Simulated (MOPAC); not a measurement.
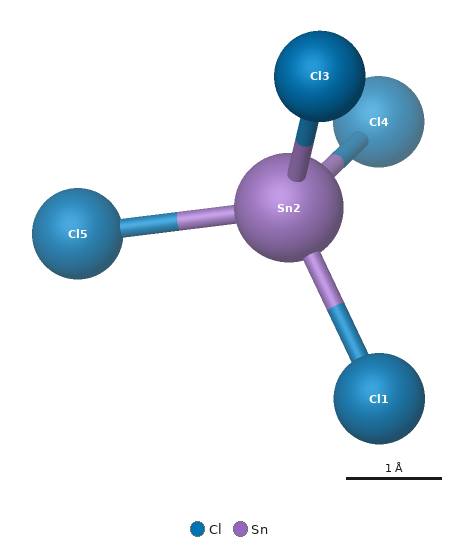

**Figure 1.** The input geometry (ball-and-stick view, seen at a tilt; atoms are numbered from 1 in the order of the input). Sticks mark near contacts. Bond lengths as drawn: Cl–Sn 2.28 Å.

**Geometry relaxation, with input and output: SnCl4 (charge +1)**

SnCl4, charge +1, multiplicity 2, computed with MNDO, unrestricted (MOPAC 23.2.5).

The geometry was optimised with MNDO.

### Input (run.mop)
```
GNORM=0.05 CYCLES=300 DISP CHARGE=1 MNDO AUX(PRECISION=6) THREADS=1


Cl    -1.107866 1    -0.151020 1     1.994351 1
Sn    -0.009766 1     0.001982 1    -0.002330 1
Cl     1.885574 1    -1.270024 1     0.072357 1
Cl    -1.366718 1    -0.752365 1    -1.677246 1
Cl     0.549751 1     2.180496 1    -0.398557 1
```

Hardware: 1 thread of Intel Xeon (Granite Rapids), 64 GiB of memory available, shared host.

Launch command:
```bash
mopac run.mop
```

### Log
```
MOPAC v23.2.5
MNDO CALCULATION RESULTS

 *  MNDO       - The MNDO Hamiltonian to be used
 *
 *
 *
 *                 CHARGE ON SYSTEM = +1
 *
 *
 *
 *  THREADS=1  - MULTI-THREADING NOT USED
 *  CYCLES=    - DO A MAXIMUM OF 300 STEPS
 *  GNORM      - EXIT WHEN GRADIENT NORM DROPS BELOW 0.050
 *  AUX        - OUTPUT AUXILIARY INFORMATION
 *  DISP       - PRINT DISPERSION AND HYDROGEN BOND ENERGIES
GNORM=0.05 CYCLES=300 DISP CHARGE=1 MNDO AUX(PRECISION=6) THREADS=1

   ATOM   CHEMICAL          X               Y               Z
  NUMBER   SYMBOL      (ANGSTROMS)     (ANGSTROMS)     (ANGSTROMS)

     1      Cl         -1.10786600  *  -0.15102000  *   1.99435100  *
     2      Sn         -0.00976600  *   0.00198200  *  -0.00233000  *
     3      Cl          1.88557400  *  -1.27002400  *   0.07235700  *
     4      Cl         -1.36671800  *  -0.75236500  *  -1.67724600  *
     5      Cl          0.54975100  *   2.18049600  *  -0.39855700  *

          CARTESIAN COORDINATES

    NO.       ATOM           X           Y           Z

     1        Cl         -1.1079     -0.1510      1.9944
     2        Sn         -0.0098      0.0020     -0.0023
     3        Cl          1.8856     -1.2700      0.0724
     4        Cl         -1.3667     -0.7524     -1.6772
     5        Cl          0.5498      2.1805     -0.3986

           Empirical Formula: Cl4 Sn  =     5 atoms

      MOLECULAR POINT GROUP   :   Td

          UHF CALCULATION, NO. OF ALPHA ELECTRONS =   16
                           NO. OF BETA  ELECTRONS =   15

          Geometry optimization using EF

          DIAGONAL MATRIX USED AS START HESSIAN
```

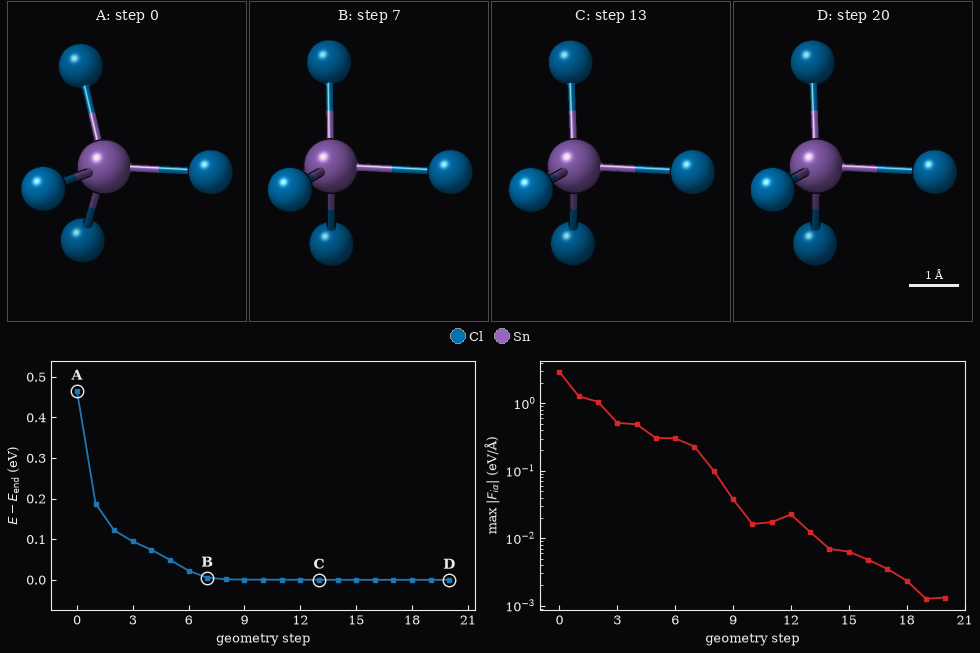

**Figure 2.** Frames of the relaxation (ball-and-stick view, seen at a tilt) above the curves, on which the letters mark them (steps are counted from 0).

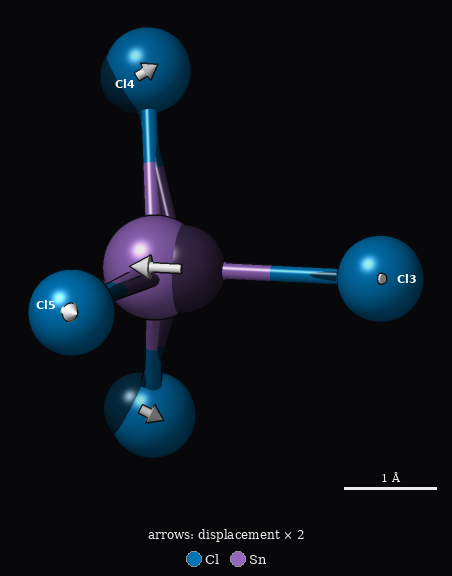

**Figure 3.** Start (faint) and end (solid) with the displacements as white arrows, magnified 2 times (ball-and-stick view, seen at a tilt). The two geometries are laid on each other by the best rigid fit. Sn2 moves most after the best rigid fit: 0.30 Å. By element the largest moves are Sn 0.30 Å, Cl 0.15 Å. Among the contacts that change: Sn2–Cl3 2.284 → 2.538 Å, Cl1–Sn2 2.284 → 2.261 Å. Among the angles that change: Cl1–Sn2–Cl3 109.5° → 98.0°, Cl3–Sn2–Cl4 109.5° → 98.6°, Cl3–Sn2–Cl5 109.5° → 100.1°. The energy falls by 0.466 eV in 20 geometry steps. Largest force component: 2.9 eV/Å at the start, 0.0013 eV/Å at the end. (Atoms are counted from 1 in the order of the input.)

```
 CYCLE:     1 TIME:   0.008 TIME LEFT:  2.00D  GRAD.:   100.776 HEAT:  191.8250
 CYCLE:     2 TIME:   0.000 TIME LEFT:  2.00D  GRAD.:    46.618 HEAT:  185.4134
 CYCLE:     3 TIME:   0.008 TIME LEFT:  2.00D  GRAD.:    35.638 HEAT:  183.8915
 CYCLE:     4 TIME:   0.000 TIME LEFT:  2.00D  GRAD.:    24.400 HEAT:  183.2638
 CYCLE:     5 TIME:   0.000 TIME LEFT:  2.00D  GRAD.:    18.933 HEAT:  182.7875
 CYCLE:     6 TIME:   0.000 TIME LEFT:  2.00D  GRAD.:    16.285 HEAT:  182.2136
 CYCLE:     7 TIME:   0.000 TIME LEFT:  2.00D  GRAD.:    13.669 HEAT:  181.5990
 CYCLE:     8 TIME:   0.000 TIME LEFT:  2.00D  GRAD.:     6.568 HEAT:  181.2012
 CYCLE:     9 TIME:   0.000 TIME LEFT:  2.00D  GRAD.:     3.811 HEAT:  181.1096
 CYCLE:    10 TIME:   0.000 TIME LEFT:  2.00D  GRAD.:     1.477 HEAT:  181.0920
 CYCLE:    11 TIME:   0.000 TIME LEFT:  2.00D  GRAD.:     0.717 HEAT:  181.0891
 CYCLE:    12 TIME:   0.008 TIME LEFT:  2.00D  GRAD.:     0.738 HEAT:  181.0877
 CYCLE:    13 TIME:   0.000 TIME LEFT:  2.00D  GRAD.:     0.964 HEAT:  181.0848
 CYCLE:    14 TIME:   0.000 TIME LEFT:  2.00D  GRAD.:     0.682 HEAT:  181.0834
 CYCLE:    15 TIME:   0.000 TIME LEFT:  2.00D  GRAD.:     0.361 HEAT:  181.0827
 CYCLE:    16 TIME:   0.000 TIME LEFT:  2.00D  GRAD.:     0.326 HEAT:  181.0826
 CYCLE:    17 TIME:   0.000 TIME LEFT:  2.00D  GRAD.:     0.210 HEAT:  181.0816
 CYCLE:    18 TIME:   0.000 TIME LEFT:  2.00D  GRAD.:     0.151 HEAT:  181.0812
 CYCLE:    19 TIME:   0.000 TIME LEFT:  2.00D  GRAD.:     0.083 HEAT:  181.0810
 CYCLE:    20 TIME:   0.000 TIME LEFT:  2.00D  GRAD.:     0.053 HEAT:  181.0809
 CYCLE:    21 TIME:   0.000 TIME LEFT:  2.00D  GRAD.:     0.045 HEAT:  181.0809

     GRADIENT =  0.04452 IS LESS THAN CUTOFF =  0.05000

 -------------------------------------------------------------------------------
 GNORM=0.05 CYCLES=300 DISP CHARGE=1 MNDO AUX(PRECISION=6) THREADS=1

     GEOMETRY OPTIMISED USING EIGENVECTOR FOLLOWING (EF).
     SCF FIELD WAS ACHIEVED

                              MNDO CALCULATION

          FINAL HEAT OF FORMATION =        181.08091 KCAL/MOL =     757.64255 KJ/MOL

          TOTAL ENERGY            =     -34708.47085 KCAL/MOL = ELECTRONIC ENERGY + CORE-CORE REPULSION
          ENERGY OF ATOMS         =      34889.55177 KCAL/MOL
                              SUM =        181.08091 KCAL/MOL
          DISPERSION ENERGY       =          0.00000 KCAL/MOL
                              SUM =        181.08091 KCAL/MOL = FINAL HEAT OF FORMATION

          TOTAL ENERGY            =      -1505.10175 EV
          ELECTRONIC ENERGY       =      -3223.21015 EV
          CORE-CORE REPULSION     =       1718.10841 EV
          COSMO AREA              =        159.53 SQUARE ANGSTROMS
          COSMO VOLUME            =        157.62 CUBIC ANGSTROMS

          GRADIENT NORM           =          0.04452          =       0.01991 PER ATOM
          IONIZATION POTENTIAL    =         18.128189 EV
          ALPHA SOMO LUMO (EV)    =        -18.128-10.013
          BETA  SOMO LUMO (EV)    =        -18.133-10.558
          NO. OF ALPHA ELECTRONS  =         16
          NO. OF BETA  ELECTRONS  =         15
          MOLECULAR WEIGHT        =        260.5020         POINT GROUP:  C1

          MOLECULAR DIMENSIONS (Angstroms)

            Atom       Atom       Distance
           Cl     4   Cl     1     3.87444
           Cl     5   Cl     3     3.68278
           Cl     1   Cl     3     2.62237

          SCF CALCULATIONS        =         23

          WALL-CLOCK TIME         =      0.031 SECONDS
          COMPUTATION TIME        =      0.031 SECONDS

   ATOM   CHEMICAL          X               Y               Z
  NUMBER   SYMBOL      (ANGSTROMS)     (ANGSTROMS)     (ANGSTROMS)

     1      Cl         -0.97915886  *  -0.26266746  *   2.07655494  *
     2      Sn         -0.21877667  *   0.14860850  *  -0.01311346  *
     3      Cl          1.87001680  *  -1.28961788  *   0.08332639  *
     4      Cl         -1.25732665  *  -0.87942088  *  -1.73834974  *
     5      Cl          0.70963712  *   2.17051030  *  -0.41089606  *

                             CARTESIAN COORDINATES

   1   Cl       -0.979158856    -0.262667464     2.076554943
   2   Sn       -0.218776666     0.148608495    -0.013113462
   3   Cl        1.870016803    -1.289617876     0.083326386
   4   Cl       -1.257326652    -0.879420883    -1.738349739
   5   Cl        0.709637120     2.170510304    -0.410896058

           Empirical Formula: Cl4 Sn  =     5 atoms

      MOLECULAR POINT GROUP   :   C1

          ALPHA EIGENVALUES
 -34.53052 -31.59455 -31.20628 -31.15930 -26.60747 -22.12319 -21.69614 -21.40715
 -20.80160 -20.15565 -18.64881 -18.31660 -18.28487 -18.26925 -18.15212 -18.12819
 -10.01346  -6.94867  -5.52459  -5.48614

           BETA EIGENVALUES
 -32.18758 -31.50170 -31.19299 -31.17673 -26.54229 -21.31376 -21.23319 -21.13717
 -19.60763 -18.43307 -18.33957 -18.29444 -18.28540 -18.13729 -18.13319 -10.55799
  -9.95465  -6.86151  -5.50853  -5.47448

              NET ATOMIC CHARGES AND DIPOLE CONTRIBUTIONS

  ATOM NO.   TYPE          CHARGE      No. of ELECS.   s-Pop       p-Pop
    1         Cl          -0.010908        7.0109     1.98738     5.02353
    2         Sn           0.724821        3.2752     1.43618     1.83900
    3         Cl           0.304810        6.6952     1.99442     4.70077
    4         Cl          -0.010196        7.0102     1.98735     5.02285
    5         Cl          -0.008527        7.0085     1.98728     5.02124
 DIPOLE           X         Y         Z       TOTAL
 POINT-CHG.     2.314    -1.557     0.091     2.791
 HYBRID         0.114    -0.091     0.009     0.146
 SUM            2.429    -1.648     0.101     2.937

          ATOMIC ORBITAL ELECTRON POPULATIONS

     Atom    s        px        py        pz
    1 Cl   1.98738   1.84275   1.93585   1.24493
    2 Sn   1.43618   0.51167   0.62136   0.70597
    3 Cl   1.99442   1.79672   1.89217   1.01187
    4 Cl   1.98735   1.75589   1.79365   1.47332
    5 Cl   1.98728   1.81578   1.26309   1.94238

                    (SZ)    =    0.500000
                    (S**2)  =    0.753203

          ATOMIC ORBITAL SPIN POPULATIONS

    Atom   Total    s     px     py     pz
         Atomic
    1 Cl  0.0076 -0.000 -0.000  0.001  0.007
    2 Sn -0.0219  0.001 -0.012 -0.005 -0.005
    3 Cl  1.0250  0.001  0.024  0.018  0.983
    4 Cl  0.0027 -0.000 -0.002  0.005 -0.000
    5 Cl -0.0135  0.000  0.003 -0.016 -0.001

 *                    *
 * JOB ENDED NORMALLY *
 *                    *

 TOTAL JOB TIME:             0.03 SECONDS

 == MOPAC DONE ==
```

### Trajectory as extended XYZ (Å, eV, eV/Å), 21 frames, from step=0 to step=20
```
5
Properties=species:S:1:pos:R:3:forces:R:3 step=0 energy=8.31832
Cl   -1.1079   -0.1510    1.9944    0.3643  -0.2012  -0.0914
Sn   -0.0098    0.0020   -0.0023   -2.9332   2.0639  -0.1661
Cl    1.8856   -1.2700    0.0724    1.9565  -1.3505   0.0994
Cl   -1.3667   -0.7524   -1.6772    0.3783  -0.1587   0.1149
Cl    0.5498    2.1805   -0.3986    0.2342  -0.3535   0.0432
5
Properties=species:S:1:pos:R:3:forces:R:3 step=1 energy=8.04029
Cl   -1.0907   -0.1773    1.9878    0.2417  -0.1522   0.1049
Sn   -0.0634    0.0775   -0.0175   -1.2738  -0.4991   0.3728
Cl    1.9416   -1.3334    0.0816    0.2924  -0.2000   0.0167
Cl   -1.3490   -0.7769   -1.6600    0.0944  -0.2626  -0.2617
Cl    0.5571    2.1564   -0.3907    0.6453   1.1139  -0.2327
5
Properties=species:S:1:pos:R:3:forces:R:3 step=2 energy=7.97429
Cl   -1.0760   -0.1895    1.9947   -0.1313  -0.2277   0.7978
Sn   -0.1055    0.0814    0.0147   -0.2112   0.4580  -1.0533
Cl    1.9686   -1.3641    0.0757   -0.1661   0.1356   0.0117
Cl   -1.3383   -0.7911   -1.6924    0.3324  -0.0593   0.1670
Cl    0.5817    2.2065   -0.4182    0.1762  -0.3066   0.0767
5
Properties=species:S:1:pos:R:3:forces:R:3 step=3 energy=7.94707
Cl   -1.0745   -0.1996    2.0359    0.3413  -0.0803  -0.2539
Sn   -0.1194    0.0872   -0.0164   -0.2344   0.5140   0.4451
Cl    1.9718   -1.3680    0.0856   -0.2726   0.2092  -0.0108
Cl   -1.3296   -0.7957   -1.6916    0.0375  -0.2499  -0.2414
Cl    0.5937    2.2145   -0.4133    0.1282  -0.3930   0.0611
5
Properties=species:S:1:pos:R:3:forces:R:3 step=4 energy=7.92641
Cl   -1.0669   -0.2065    2.0431    0.2948  -0.0639  -0.2065
Sn   -0.1278    0.1049   -0.0082   -0.4886  -0.1195   0.1051
Cl    1.9667   -1.3644    0.0818   -0.2982   0.2271  -0.0057
Cl   -1.3255   -0.8095   -1.7086    0.2577  -0.0493   0.1096
Cl    0.6023    2.1991   -0.4147    0.2343   0.0055  -0.0025
5
Properties=species:S:1:pos:R:3:forces:R:3 step=5 energy=7.90153
Cl   -1.0485   -0.2189    2.0366    0.1007  -0.0919   0.1459
Sn   -0.1530    0.1213   -0.0050   -0.2203  -0.3010  -0.1066
Cl    1.9554   -1.3524    0.0793   -0.3065   0.2288  -0.0053
Cl   -1.3092   -0.8244   -1.7068    0.1531  -0.0738   0.0104
Cl    0.6252    2.1845   -0.4133    0.2730   0.2378  -0.0444
5
Properties=species:S:1:pos:R:3:forces:R:3 step=6 energy=7.87488
Cl   -1.0225   -0.2386    2.0540    0.0236  -0.0678   0.1778
Sn   -0.1907    0.1386   -0.0037    0.0104  -0.2733  -0.1939
Cl    1.9354   -1.3323    0.0775   -0.3032   0.2156  -0.0048
Cl   -1.2863   -0.8484   -1.7221    0.1037  -0.0257   0.0412
Cl    0.6652    2.1764   -0.4160    0.1655   0.1512  -0.0202
5
Properties=species:S:1:pos:R:3:forces:R:3 step=7 energy=7.85763
Cl   -0.9759   -0.2715    2.0880   -0.0116   0.0211  -0.0387
Sn   -0.2478    0.1590   -0.0101    0.2287  -0.0586   0.0471
Cl    1.8791   -1.2742    0.0751   -0.1080   0.0500   0.0045
Cl   -1.2458   -0.8883   -1.7435   -0.0508  -0.0085  -0.0263
Cl    0.7388    2.1539   -0.4145   -0.0583  -0.0040   0.0133
5
Properties=species:S:1:pos:R:3:forces:R:3 step=8 energy=7.85365
Cl   -0.9880   -0.2611    2.0776   -0.0088  -0.0095   0.0389
Sn   -0.2277    0.1487   -0.0092    0.1000  -0.0466   0.0003
Cl    1.8850   -1.2806    0.0753   -0.0722   0.0296   0.0053
Cl   -1.2573   -0.8770   -1.7366   -0.0302  -0.0325  -0.0419
Cl    0.7198    2.1574   -0.4129    0.0113   0.0590  -0.0026
5
Properties=species:S:1:pos:R:3:forces:R:3 step=9 energy=7.85289
Cl   -0.9901   -0.2589    2.0779    0.0039  -0.0090   0.0148
Sn   -0.2218    0.1449   -0.0089    0.0215  -0.0170  -0.0197
Cl    1.8823   -1.2791    0.0755   -0.0307   0.0011   0.0066
Cl   -1.2603   -0.8757   -1.7379   -0.0021  -0.0130  -0.0023
Cl    0.7169    2.1592   -0.4125    0.0074   0.0378   0.0005
5
Properties=species:S:1:pos:R:3:forces:R:3 step=10 energy=7.85277
Cl   -0.9896   -0.2590    2.0784    0.0096  -0.0050  -0.0048
Sn   -0.2208    0.1441   -0.0096    0.0050   0.0096  -0.0058
Cl    1.8800   -1.2781    0.0760   -0.0113  -0.0117   0.0064
Cl   -1.2607   -0.8764   -1.7382    0.0002  -0.0092   0.0012
Cl    0.7172    2.1605   -0.4120   -0.0035   0.0163   0.0030
5
Properties=species:S:1:pos:R:3:forces:R:3 step=11 energy=7.85271
Cl   -0.9890   -0.2594    2.0782    0.0122  -0.0026  -0.0126
Sn   -0.2203    0.1444   -0.0103    0.0007   0.0173  -0.0002
Cl    1.8789   -1.2787    0.0766   -0.0071  -0.0131   0.0056
Cl   -1.2611   -0.8773   -1.7379    0.0025  -0.0060   0.0031
Cl    0.7171    2.1620   -0.4114   -0.0083   0.0044   0.0041
5
Properties=species:S:1:pos:R:3:forces:R:3 step=12 energy=7.85258
Cl   -0.9870   -0.2610    2.0767    0.0134   0.0020  -0.0186
Sn   -0.2193    0.1459   -0.0122   -0.0037   0.0225   0.0108
Cl    1.8762   -1.2810    0.0785   -0.0014  -0.0120   0.0028
Cl   -1.2617   -0.8801   -1.7365    0.0059   0.0007   0.0020
Cl    0.7167    2.1658   -0.4097   -0.0142  -0.0132   0.0030
5
Properties=species:S:1:pos:R:3:forces:R:3 step=13 energy=7.85252
Cl   -0.9855   -0.2620    2.0752    0.0100   0.0030  -0.0105
Sn   -0.2190    0.1474   -0.0132   -0.0030   0.0122   0.0072
Cl    1.8748   -1.2829    0.0796   -0.0019  -0.0081   0.0015
Cl   -1.2618   -0.8819   -1.7354    0.0073   0.0049   0.0012
Cl    0.7162    2.1678   -0.4087   -0.0124  -0.0120   0.0006
5
Properties=species:S:1:pos:R:3:forces:R:3 step=14 energy=7.85249
Cl   -0.9842   -0.2628    2.0736    0.0041   0.0021   0.0052
Sn   -0.2187    0.1489   -0.0138   -0.0011  -0.0061   0.0001
Cl    1.8738   -1.2851    0.0807   -0.0051  -0.0024   0.0002
Cl   -1.2617   -0.8829   -1.7344    0.0069   0.0062  -0.0023
Cl    0.7150    2.1691   -0.4081   -0.0048   0.0002  -0.0032
5
Properties=species:S:1:pos:R:3:forces:R:3 step=15 energy=7.85248
Cl   -0.9843   -0.2626    2.0740    0.0044   0.0014   0.0047
Sn   -0.2188    0.1486   -0.0135   -0.0007  -0.0045  -0.0018
Cl    1.8740   -1.2850    0.0806   -0.0052  -0.0026   0.0011
Cl   -1.2615   -0.8824   -1.7347    0.0063   0.0051  -0.0015
Cl    0.7149    2.1688   -0.4084   -0.0047   0.0006  -0.0024
5
Properties=species:S:1:pos:R:3:forces:R:3 step=16 energy=7.85244
Cl   -0.9830   -0.2622    2.0757    0.0040   0.0005   0.0011
Sn   -0.2189    0.1479   -0.0127   -0.0006  -0.0025  -0.0012
Cl    1.8733   -1.2861    0.0812   -0.0043  -0.0026   0.0015
Cl   -1.2596   -0.8799   -1.7367    0.0022  -0.0002  -0.0013
Cl    0.7127    2.1682   -0.4103   -0.0012   0.0048  -0.0001
5
Properties=species:S:1:pos:R:3:forces:R:3 step=17 energy=7.85242
Cl   -0.9814   -0.2623    2.0765    0.0022   0.0003   0.0011
Sn   -0.2189    0.1479   -0.0125    0.0000  -0.0004  -0.0035
Cl    1.8721   -1.2876    0.0821   -0.0027  -0.0016   0.0008
Cl   -1.2583   -0.8789   -1.7379    0.0008  -0.0013   0.0003
Cl    0.7111    2.1688   -0.4112   -0.0003   0.0030   0.0014
5
Properties=species:S:1:pos:R:3:forces:R:3 step=18 energy=7.85241
Cl   -0.9798   -0.2626    2.0767    0.0008   0.0009   0.0006
Sn   -0.2188    0.1483   -0.0127    0.0000   0.0003  -0.0024
Cl    1.8706   -1.2891    0.0830   -0.0006  -0.0008  -0.0003
Cl   -1.2574   -0.8789   -1.7384   -0.0001  -0.0011   0.0004
Cl    0.7099    2.1699   -0.4114    0.0000   0.0006   0.0017
5
Properties=species:S:1:pos:R:3:forces:R:3 step=19 energy=7.85241
Cl   -0.9793   -0.2627    2.0766    0.0007   0.0013   0.0002
Sn   -0.2188    0.1485   -0.0130   -0.0005  -0.0002  -0.0009
Cl    1.8702   -1.2895    0.0833    0.0000  -0.0004  -0.0004
Cl   -1.2573   -0.8792   -1.7384   -0.0001  -0.0005   0.0000
Cl    0.7097    2.1704   -0.4111   -0.0001  -0.0002   0.0012
5
Properties=species:S:1:pos:R:3:forces:R:3 step=20 energy=7.85241
Cl   -0.9792   -0.2627    2.0766    0.0005   0.0013  -0.0001
Sn   -0.2188    0.1486   -0.0131   -0.0005  -0.0006   0.0002
Cl    1.8700   -1.2896    0.0833    0.0003  -0.0003  -0.0005
Cl   -1.2573   -0.8794   -1.7384   -0.0002  -0.0001  -0.0003
Cl    0.7096    2.1705   -0.4109   -0.0001  -0.0004   0.0007
```

### Key numbers

```json
{"quantity": "outcome", "value": "converged"}
{"quantity": "total energy", "value": "−55.311469 hartree"}
{"quantity": "dispersion energy", "value": "0.000000 hartree"}
{"quantity": "heat of formation", "value": "181.08 kcal/mol"}
{"quantity": "basis functions", "value": "20"}
{"quantity": "largest force", "value": "0.001 eV/Å"}
{"quantity": "⟨S²⟩", "value": "0.753"}
{"quantity": "peak memory", "value": "0.071 GiB"}
```

MOPAC's energies along a path are heats of formation.
